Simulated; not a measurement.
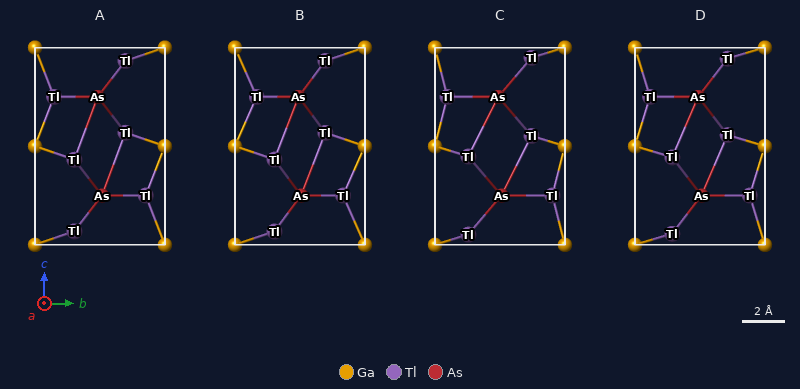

4 geometries from one relaxation of crystalline Tl$_{3}$GaAs (a generated structure, set up in Cmcm), in shuffled order. Style: ball-and-stick. Shown: the cell of the calculation, along the a axis.

The start is a swapped structure.

All numbers below come from an electronic-structure code, DFT, PAW plane waves, r2SCAN. (plane-wave cutoff 500 eV; k-point mesh 6 × 6 × 2; occupations fermi dirac; smearing width 0.0192 eV; no spin polarisation; atoms relaxed in a fixed cell; at most 60 steps)

Q: Order the frames from highest to lowest energy.

A: C, D, A, B. They are steps 0, 1, 2, 5, at +242 meV per atom, +73.8 meV per atom, +6.2 meV per atom relative to the last. The largest moves, 0.45 Å, are those of Tl atoms. Largest moves by element: Tl 0.45 Å, As 0.02 Å. Ga stays in place. The lattice vectors keep their values. Among the contacts that change: As–Tl 3.152 → 2.821 Å, As–Tl 3.164 → 2.924 Å, Ga–Tl 2.584 → 2.812 Å, Ga–Tl 2.474 → 2.623 Å. Among the angles between lasting bonds that change: Ga–Tl–Ga 151.6° → 132.3°, As–Tl–As 76.4° → 87.4°, Ga–Tl–Ga 97.9° → 87.8°. The space group stays Cmcm (No. 63). After 5 geometry steps the energy has fallen by 242 meV per atom. Largest force component: 2.4 eV/Å at the start, 0.0046 eV/Å at the end. Cost: 3.1 min on 2 threads of Intel(R) Xeon(R) 6975P-C (Granite Rapids), with other jobs on the host, peak memory 1.4 GiB.
